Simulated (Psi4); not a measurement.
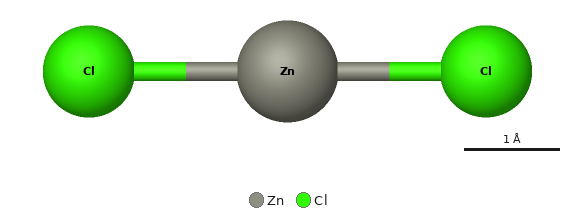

**Figure 1.** The starting structure (ball-and-stick view, seen on its broad side). Sticks mark near contacts.

Run report: ZnCl₂ (charge +1), geometry relaxation (part 1 of 4)

- system: ZnCl₂, charge +1, multiplicity 2
- method: PBE/def2-TZVP, UKS, dispersion D4 (Psi4 1.11)

The geometry was optimised with PBE/def2-TZVP.

### Log
```
Psi4 1.11 release

gradient() will perform analytic gradient computation.

   => Loading Basis Set <=

    Name: DEF2-TZVP
    Role: ORBITAL
    Keyword: BASIS

   => PBE-D4(BJ,EEQ)ATM: Empirical Dispersion <=

        a1 =       0.385750
        a2 =       4.806885
       alp =      16.000000
        s6 =       1.000000
        s8 =       0.959481
        s9 =       1.000000
        ga =       3.000000
        gc =       2.000000
        wf =       6.000000

         ---------------------------------------------------------
                                   SCF
                              UKS Reference
                        1 Threads,   1525 MiB Core
         ---------------------------------------------------------

  ==> Geometry <==

    Molecular point group: c1
    Full point group: C1

    Geometry (in Angstrom), charge = 1, multiplicity = 2:

       Center              X                  Y                   Z               Mass
    ------------   -----------------  -----------------  -----------------  -----------------
         ZN          -0.000010810272    -0.000000246222     0.000003215347    63.929142010000
         CL          -0.000010810272    -0.000000246222     2.090403700723    34.968852682000
         CL           0.000030573328     0.000000696359    -2.090409578936    34.968852682000

  Running in c1 symmetry.

  Rotational constants: A = 1178257047.62995  B =      0.05516  C =      0.05516 [cm^-1]
  Rotational constants: A = 35323257646480.50781  B =   1653.65256  C =   1653.65256 [MHz]
  Nuclear repulsion =  294.788033118567000

  Charge       = 1
  Multiplicity = 2
  Electrons    = 63
  Nalpha       = 32
  Nbeta        = 31

  ==> Algorithm <==

  SCF Algorithm Type is DF.
  DIIS enabled.
  MOM disabled.
  Fractional occupation disabled.
  Guess Type is SAD.
  Energy threshold   = 1.00e-08
  Density threshold  = 1.00e-08
  Integral threshold = 1.00e-12

  ==> Primary Basis <==

  Basis Set: DEF2-TZVP
    Blend: DEF2-TZVP
    Number of shells: 42
    Number of basis functions: 122
    Number of Cartesian functions: 139
    Spherical Harmonics?: true
    Max angular momentum: 3

  ==> DFT Potential <==

   => LibXC <=

    Version 7.1.2

   => Composite Functional: PBE-D4BJEEQATM <=

    PBE GGA Exchange-Correlation Functional

    Deriv               =              1
    GGA                 =           TRUE
    Meta                =          FALSE

    Exchange Hybrid     =          FALSE
    MP2 Hybrid          =          FALSE

   => Exchange Functionals <=

    1.0000     XC_GGA_X_PBE

   => Correlation Functionals <=

    1.0000     XC_GGA_C_PBE

   => LibXC Density Thresholds  <==

    XC_GGA_C_PBE:  1.00E-12
    XC_GGA_X_PBE:  1.00E-15

   => Molecular Quadrature <=

    Radial Scheme          =       TREUTLER
    Pruning Scheme         =           NONE
    Nuclear Scheme         =       TREUTLER

    Blocking Scheme        =         OCTREE
    BS radius alpha        =              1
    Pruning alpha          =              1
    Radial Points          =             75
    Spherical Points       =            302
    Total Points           =          64548
    Total Blocks           =            592
    Max Points             =            256
    Max Functions          =            113
    Weights Tolerance      =       1.00E-15

   => Loading Basis Set <=

    Name: (DEF2-TZVP AUX)
    Role: JKFIT
    Keyword: DF_BASIS_SCF

  ==> Integral Setup <==

  DFHelper Memory: AOs need 0.060 GiB; user supplied 0.971 GiB.
  SCF_SUBTYPE=INCORE selected. In-core MEM_DF algorithm will be used.
  Using in-core AOs.

  ==> MemDFJK: Density-Fitted J/K Matrices <==

    J tasked:                   Yes
    K tasked:                    No
    wK tasked:                   No
    Memory [MiB]:               994
    Algorithm:                 Core
    Schwarz Cutoff:           1E-12
    Mask sparsity (%):       7.9414
    Fitting Condition:        1E-10

   => Auxiliary Basis Set <=

  Basis Set: (DEF2-TZVP AUX)
    Blend: DEF2-UNIVERSAL-JKFIT
    Number of shells: 134
    Number of basis functions: 520
    Number of Cartesian functions: 687
    Spherical Harmonics?: true
    Max angular momentum: 6

  Cached 100.0% of DFT collocation blocks in 0.146 [GiB].

  Minimum eigenvalue in the overlap matrix is 8.2812435962E-03.
  Reciprocal condition number of the overlap matrix is 2.1649603832E-03.
    Using symmetric orthogonalization.

  ==> Pre-Iterations <==

  SCF Guess: Superposition of Atomic Densities via on-the-fly atomic UHF (no occupation information).

   -------------------------
    Irrep   Nso     Nmo
   -------------------------
     A        122     122
   -------------------------
    Total     122     122
   -------------------------

  ==> Iterations <==

                           Total Energy        Delta E     RMS |[F,P]|

   @DF-UKS iter SAD: -2696.76974889652320   -2.69677e+03   0.00000e+00
   @DF-UKS iter   1: -2695.51911103812154    1.25064e+00   3.68629e-02 DIIS/ADIIS
   @DF-UKS iter   2: -2645.98518627955082    4.95339e+01   8.29046e-02 DIIS/ADIIS
   @DF-UKS iter   3: -2697.77519153250796   -5.17900e+01   2.41142e-02 DIIS/ADIIS
   @DF-UKS iter   4: -2698.84890257294865   -1.07371e+00   2.74312e-03 DIIS/ADIIS
   @DF-UKS iter   5: -2698.84167827780584    7.22430e-03   2.39577e-03 DIIS/ADIIS
   @DF-UKS iter   6: -2698.87270345984098   -3.10252e-02   1.21436e-03 DIIS/ADIIS
   @DF-UKS iter   7: -2698.82225801100140    5.04454e-02   2.13369e-03 DIIS/ADIIS
   @DF-UKS iter   8: -2698.89154030298550   -6.92823e-02   2.62629e-04 DIIS/ADIIS
   @DF-UKS iter   9: -2698.89126089346928    2.79410e-04   2.93518e-04 DIIS/ADIIS
   @DF-UKS iter  10: -2698.89172778061129   -4.66887e-04   2.25555e-04 DIIS/ADIIS
   @DF-UKS iter  11: -2698.89214664433939   -4.18864e-04   1.39363e-04 DIIS/ADIIS
   @DF-UKS iter  12: -2698.89234432068997   -1.97676e-04   6.46415e-05 DIIS
   @DF-UKS iter  13: -2698.89239951347963   -5.51928e-05   7.78406e-06 DIIS
   @DF-UKS iter  14: -2698.89240009494006   -5.81460e-07   2.73193e-06 DIIS
   @DF-UKS iter  15: -2698.89240015851101   -6.35710e-08   1.26221e-06 DIIS
   @DF-UKS iter  16: -2698.89240017890734   -2.03963e-08   2.50402e-08 DIIS
   @DF-UKS iter  17: -2698.89240017883276    7.45786e-11   7.61442e-08 DIIS
   @DF-UKS iter  18: -2698.89240017891007   -7.73070e-11   1.64871e-08 DIIS
   @DF-UKS iter  19: -2698.89240017891098   -9.09495e-13   5.04383e-09 DIIS
  Energy and wave function converged.

  ==> Post-Iterations <==

   Electrons on quadrature grid:
      Nalpha   =   31.9999991536 ; deviation = -8.464e-07
      Nbeta    =   30.9999998147 ; deviation = -1.853e-07
      Ntotal   =   62.9999989683 ; deviation = -1.032e-06

   @Spin Contamination Metric:   2.764002587E-03
   @S^2 Expected:                7.500000000E-01
   @S^2 Observed:                7.527640026E-01
   @S   Expected:                5.000000000E-01
   @S   Observed:                5.000000000E-01

    Orbital Energies [Eh]
    ---------------------

    Alpha Occupied:

       1A   -346.014270     2A   -100.932367     3A   -100.932366
       4A    -41.968454     5A    -37.036969     6A    -37.034607
       7A    -37.034464     8A     -9.443647     9A     -9.443644
      10A     -7.266609    11A     -7.266607    12A     -7.261546
      13A     -7.261529    14A     -7.255043    15A     -7.255041
      16A     -4.933367    17A     -3.368122    18A     -3.365405
      19A     -3.363871    20A     -1.011020    21A     -0.999707
      22A     -0.738443    23A     -0.732302    24A     -0.727310
      25A     -0.721528    26A     -0.721483    27A     -0.600506
      28A     -0.584127    29A     -0.566631    30A     -0.552666
      31A     -0.540752    32A     -0.526354

    Alpha Virtual:

      33A     -0.318469    34A     -0.251279    35A     -0.244531
      36A     -0.123880    37A     -0.119687    38A     -0.046633
      39A     -0.041948    40A     -0.032173    41A     -0.026698
      42A     -0.026645    43A     -0.017697    44A     -0.005067
      45A      0.031997    46A      0.106970    47A      0.119843
      48A      0.121249    49A      0.121826    50A      0.132177
      51A      0.153158    52A      0.167347    53A      0.178722
      54A      0.179586    55A      0.226397    56A      0.239616
      57A      0.254186    58A      0.362692    59A      0.384694
      60A      0.429203    61A      0.442295    62A      0.675195
      63A      0.765246    64A      0.857748    65A      0.864357
      66A      0.866911    67A      0.866918    68A      1.148762
      69A      1.383304    70A      1.383432    71A      1.418290
      72A      1.418537    73A      1.441612    74A      1.458111
      75A      1.525711    76A      1.533803    77A      1.590580
      78A      1.607236    79A      1.635688    80A      1.722937
      81A      1.723374    82A      1.725722    83A      1.731944
      84A      1.733947    85A      1.733972    86A      1.738592
      87A      1.742616    88A      1.742846    89A      1.752539
      90A      1.873139    91A      1.895651    92A      1.903871
      93A      1.918719    94A      1.919481    95A      1.922310
      96A      1.945175    97A      1.956344    98A      1.963783
      99A      1.982086   100A      2.480705   101A      2.614188
     102A      3.729492   103A      4.340568   104A      4.340602
     105A      4.465516   106A      4.469689   107A      5.068245
     108A      6.060840   109A      6.060842   110A      6.061330
     111A      6.061357   112A      6.071028   113A      6.074423
     114A      6.140213   115A     10.222058   116A     10.240617
     117A     10.249324   118A     10.267837   119A     10.321442
     120A     10.649625   121A     24.259696   122A     24.286661

    Beta Occupied:

       1A   -346.014300     2A   -100.929282     3A   -100.929281
       4A    -41.967271     5A    -37.035843     6A    -37.034299
       7A    -37.033313     8A     -9.440902     9A     -9.440899
      10A     -7.259678    11A     -7.259662    12A     -7.258520
      13A     -7.258518    14A     -7.253235    15A     -7.253233
      16A     -4.931444    17A     -3.365680    18A     -3.363215
      19A     -3.362956    20A     -0.994121    21A     -0.981510
      22A     -0.735786    23A     -0.727643    24A     -0.726384
      25A     -0.720684    26A     -0.720611    27A     -0.596382
      28A     -0.577182    29A     -0.534043    30A     -0.531984
      31A     -0.519299

    Beta Virtual:

      32A     -0.516901    33A     -0.315227    34A     -0.247522
      35A     -0.244690    36A     -0.119498    37A     -0.116515
      38A     -0.043513    39A     -0.041910    40A     -0.024904
      41A     -0.022840    42A     -0.022536    43A     -0.004729
      44A     -0.003526    45A      0.035824    46A      0.123103
      47A      0.123284    48A      0.135331    49A      0.143770
      50A      0.145354    51A      0.169996    52A      0.170141
      53A      0.198010    54A      0.199325    55A      0.231910
      56A      0.256971    57A      0.257030    58A      0.369215
      59A      0.388781    60A      0.443292    61A      0.444024
      62A      0.685349    63A      0.776638    64A      0.861267
      65A      0.864009    66A      0.865856    67A      0.865872
      68A      1.151916    69A      1.400803    70A      1.401778
      71A      1.435806    72A      1.436773    73A      1.459612
      74A      1.460334    75A      1.533793    76A      1.540908
      77A      1.609430    78A      1.609750    79A      1.640123
      80A      1.741698    81A      1.742829    82A      1.753311
      83A      1.754089    84A      1.761466    85A      1.762585
      86A      1.762722    87A      1.762750    88A      1.762921
      89A      1.763152    90A      1.900955    91A      1.902169
      92A      1.919760    93A      1.920937    94A      1.927734
      95A      1.929327    96A      1.958944    97A      1.959302
      98A      1.984525    99A      1.984624   100A      2.484858
     101A      2.619735   102A      3.730247   103A      4.340837
     104A      4.340869   105A      4.468553   106A      4.470035
     107A      5.069162   108A      6.061545   109A      6.061546
     110A      6.063589   111A      6.063598   112A      6.073715
     113A      6.075030   114A      6.141366   115A     10.239962
     116A     10.243942   117A     10.267161   118A     10.271141
     119A     10.325062   120A     10.654045   121A     24.265517
     122A     24.292514

    Final Occupation by Irrep:
              A
    DOCC [    31 ]
    SOCC [     1 ]
    NA   [    32 ]
    NB   [    31 ]

  @DF-UKS Final Energy: -2698.89240017891098

   => Energetics <=

    Nuclear Repulsion Energy =            294.7880331185670002
    One-Electron Energy =               -4324.0632530348902947
    Two-Electron Energy =                1457.0852723725806754
    DFT Exchange-Correlation Energy =    -126.7002764651730899
    Empirical Dispersion Energy =          -0.0021761699955873
    VV10 Nonlocal Energy =                  0.0000000000000000
    Total Energy =                      -2698.8924001789109752

  UHF NO Occupations:
  HONO-2 :   30  A 1.9997824
  HONO-1 :   31  A 1.9992732
  HONO-0 :   32  A 1.0000000
  LUNO+0 :   33  A 0.0007268
  LUNO+1 :   34  A 0.0002176
  LUNO+2 :   35  A 0.0002120
  LUNO+3 :   36  A 0.0000978

Computation Completed

Properties will be evaluated at   0.000000,   0.000000,   0.000000 [a0]

Properties computed using the SCF density matrix

 Multipole Moments:

 ------------------------------------------------------------------------------------
     Multipole            Electronic (a.u.)      Nuclear  (a.u.)        Total (a.u.)
 ------------------------------------------------------------------------------------

 L = 1.  Multiply by 2.5417464519 to convert [e a0] to [Debye]
 Dipole X            :         -0.0000357            0.0000220           -0.0000137
 Dipole Y            :         -0.0000012            0.0000005           -0.0000007
 Dipole Z            :         -0.0000002           -0.0000066           -0.0000067
 Magnitude           :                                                    0.0000152

 ------------------------------------------------------------------------------------

	total time  =         12 seconds =       0.20 minutes

         ------------------------------------------------------------
                                   SCF GRAD
         ------------------------------------------------------------

  ==> Geometry <==

    Molecular point group: c1
    Full point group: C1v

    Geometry (in Angstrom), charge = 1, multiplicity = 2:

       Center              X                  Y                   Z               Mass
    ------------   -----------------  -----------------  -----------------  -----------------
         ZN          -0.000010810272    -0.000000246222     0.000003215347    63.929142010000
         CL          -0.000010810272    -0.000000246222     2.090403700723    34.968852682000
         CL           0.000030573328     0.000000696359    -2.090409578936    34.968852682000

  Nuclear repulsion =  294.788033118567000

  ==> Basis Set <==

  Basis Set: DEF2-TZVP
    Blend: DEF2-TZVP
    Number of shells: 42
    Number of basis functions: 122
    Number of Cartesian functions: 139
    Spherical Harmonics?: true
    Max angular momentum: 3

  ==> DFJKGrad: Density-Fitted SCF Gradients <==

    Gradient:                    1
    J tasked:                  Yes
    K tasked:                   No
    wK tasked:                  No
    Integrals threads:           1
    Memory [MiB]:             1144
    Schwarz Cutoff:          1E-12
    Fitting Condition:       1E-10

   => Auxiliary Basis Set <=

  Basis Set: (DEF2-TZVP AUX)
    Blend: DEF2-UNIVERSAL-JKFIT
    Number of shells: 134
    Number of basis functions: 520
    Number of Cartesian functions: 687
    Spherical Harmonics?: true
    Max angular momentum: 6

   => Molecular Quadrature <=

    Radial Scheme          =       TREUTLER
    Pruning Scheme         =           NONE
    Nuclear Scheme         =       TREUTLER

    Blocking Scheme        =         OCTREE
    BS radius alpha        =              1
    Pruning alpha          =              1
    Radial Points          =             75
    Spherical Points       =            302
    Total Points           =          64548
    Total Blocks           =            592
    Max Points             =            256
    Max Functions          =            113
    Weights Tolerance      =       1.00E-15

  -Total Gradient:
     Atom            X                  Y                   Z
    ------   -----------------  -----------------  -----------------
       1       -0.000000240207     0.000000022030     0.000003266701
       2        0.000000181577    -0.000000009719    -0.008134593875
       3        0.000000020600    -0.000000013386     0.008131331530

	total time  =          3 seconds =       0.05 minutes

    			-----------------------------------------

    			 OPTKING 3.0: for geometry optimizations

    			        with contributions from

    			-----------------------------------------

	                            ===> Fragment 1 <==

	 Z (Atomic Numbers)          Masses                          Geom
	      30.000000            63.929142         -0.00002043 -0.00000047  0.00000608
	      17.000000            34.968853         -0.00002043 -0.00000047  3.95029049
	      17.000000            34.968853          0.00005778  0.00000132 -3.95030159

	 - Coordinate -           - BOHR/RAD -       - ANG/DEG -
	 R(1,2)           =         3.950284           2.090400
	 R(1,3)           =         3.950308           2.090413
	 L(2,1,3)         =         3.141573         179.998865
	 l(2,1,3)         =         3.141593         180.000000

	        --- Internal Coordinate Step in ANG or DEG, aJ/ANG or AJ/DEG ---
	-------------------------------------------------------------------------------
	           Coordinate      Previous         Force          Change          New
	           ----------      --------        ------          ------        ------
	               R(1,2)       2.09040        0.06702        0.01652       2.10692
	               R(1,3)       2.09041        0.06699        0.01652       2.10693
	             L(2,1,3)     179.99887        0.00000        0.00018     179.99904
	             l(2,1,3)     180.00000       -0.00000       -0.00001     179.99999
	-------------------------------------------------------------------------------

	                                 ==> Convergence Check <==

	Measures of convergence in internal coordinates in au.

	Criteria marked as inactive (o), active & met (*), and active & unmet ( ).
```

The Psi4 run behind this (3 atoms in its input) took 44 s of wall time on one thread of AMD EPYC 7R43 (Zen 3). Command: `psi4 -i input.inp -o input.out -n 1`. The host was shared with other jobs, which can slow a run.
